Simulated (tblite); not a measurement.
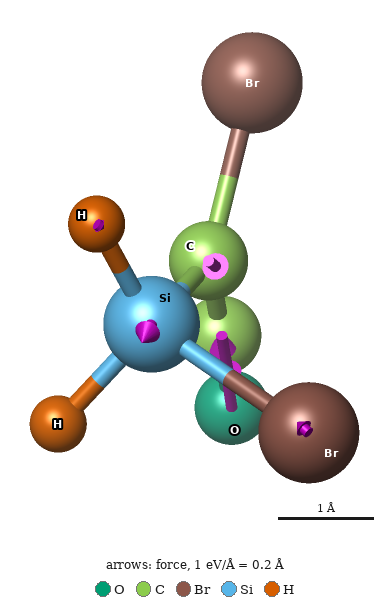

Starting geometry of C₂H₂Br₂OSi with the computed forces as purple arrows. Style: ball-and-stick. Shown from a free direction.

Theory: GFN2-xTB geometry optimisation, gas phase (tblite). 

Is this structure relaxed? If not, where do the atoms go?

Answer. It isn't relaxed: the largest force vector, on the O atom, is 6.41 eV/Å. The final displacements have little in common with the starting forces (cosine between the two patterns 0.14). The largest moves after the best rigid fit, 0.47 Å, are those of Br atoms. By element the largest moves are Br 0.47 Å, O 0.35 Å, H 0.30 Å, C 0.16 Å, Si 0.10 Å. Some distances before and after: C–O 1.237 → 1.160 Å, Br–Si 2.285 → 2.209 Å, C–Si 1.832 → 1.883 Å, C–C 1.323 → 1.293 Å. Bond angles that change, for instance: H–Si–H 112.4° → 117.2°, Br–Si–H 111.6° → 106.9°, Br–C–Si 121.7° → 117.1°. Among other motions, groups turn about C–Si by about 25°. Over 77 geometry steps the energy falls by 41.4 kJ/mol. Cost: 0.44 s on 1 thread of Arm Neoverse V1, on a shared host.
